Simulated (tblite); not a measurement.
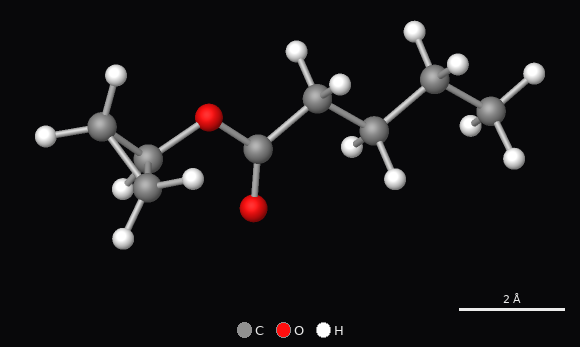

This is the input geometry for a relaxation of C8H14O2. A ball-and-stick model, seen at a tilt.

The calculation used GFN2-xTB geometry optimisation, gas phase in tblite.

```xyz
24

C    -4.3404    0.1867   -0.1882
C    -3.0523   -0.5644   -0.4023
C    -1.8243    0.3312   -0.1783
C    -0.5286   -0.4230   -0.3973
C     0.6805    0.4486   -0.1744
O     0.6521    1.6382    0.1033
O     1.8152   -0.2865   -0.3738
C     3.0771    0.3965   -0.1875
C     3.8031    0.1012    1.0930
C     4.2814   -0.4958   -0.1908
H    -4.4364    1.0203   -0.8947
H    -5.2078   -0.4789   -0.3413
H    -4.4176    0.5935    0.8388
H    -3.0259   -0.9861   -1.4091
H    -3.0125   -1.4043    0.3079
H    -1.8604    0.7575    0.8434
H    -1.8776    1.1861   -0.8732
H    -0.4911   -0.8342   -1.4089
H    -0.4707   -1.2591    0.3282
H     3.1906    1.3815   -0.6234
H     3.3211   -0.5444    1.8173
H     4.3729    0.9122    1.5341
H     5.2036   -0.0921   -0.6144
H     4.1360   -1.5648   -0.3493
```

### Where does the relaxation end?

Over 102 geometry steps the energy falls by 0.148 eV. The atom that moves furthest after the best rigid fit is O6 (0.78 Å). Largest moves by element: O 0.78 Å, H 0.45 Å, C 0.27 Å. Near-neighbour distances that change, for instance: O7–C8 1.447 → 1.412 Å, C5–O7 1.367 → 1.338 Å, C1–H13 1.107 → 1.088 Å, C5–O6 1.222 → 1.203 Å. Among the angles between lasting bonds that change: O7–C8–H20 118.0° → 112.4°, C10–C8–H20 117.1° → 120.3°, C3–C4–H19 109.0° → 111.8°. Among other motions, torsion angles change about O7–C8 by about 40°, C4–C5 by about 30°.

The structure at the end:

```xyz
24

C    -4.3444    0.2457   -0.1948
C    -3.0664   -0.5570   -0.4049
C    -1.8239    0.2957   -0.1648
C    -0.5359   -0.4967   -0.3766
C     0.6801    0.4006   -0.3604
O     0.6910    1.5620   -0.6729
O     1.7625   -0.2813    0.0332
C     2.9974    0.4026    0.0678
C     3.9441    0.0500    1.1704
C     4.2274   -0.3912   -0.2368
H    -4.3772    1.0928   -0.8764
H    -5.2201   -0.3744   -0.3724
H    -4.3932    0.6254    0.8233
H    -3.0468   -0.9459   -1.4258
H    -3.0571   -1.4117    0.2756
H    -1.8425    0.6892    0.8536
H    -1.8235    1.1477   -0.8467
H    -0.5607   -0.9800   -1.3576
H    -0.4119   -1.2766    0.3754
H     2.9107    1.4283   -0.2699
H     3.6241   -0.7019    1.8741
H     4.5385    0.8401    1.6015
H     5.0192    0.0928   -0.7866
H     4.0968   -1.4362   -0.4691
```

The end point in the same view:

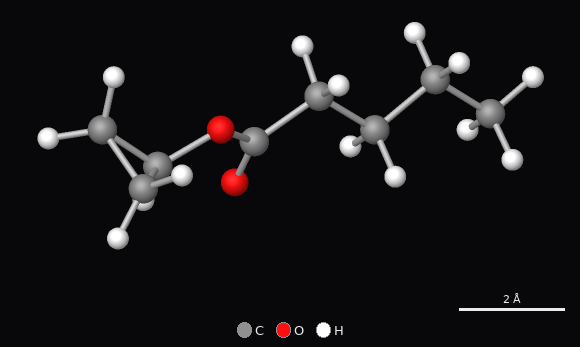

Time and hardware: the GFN2-xTB geometry optimisation behind this (24 atoms in its input) took 0.69 s of wall time on one thread of Arm Neoverse V2, with a peak memory of 0.18 GiB. The host was shared, so the time is rough.
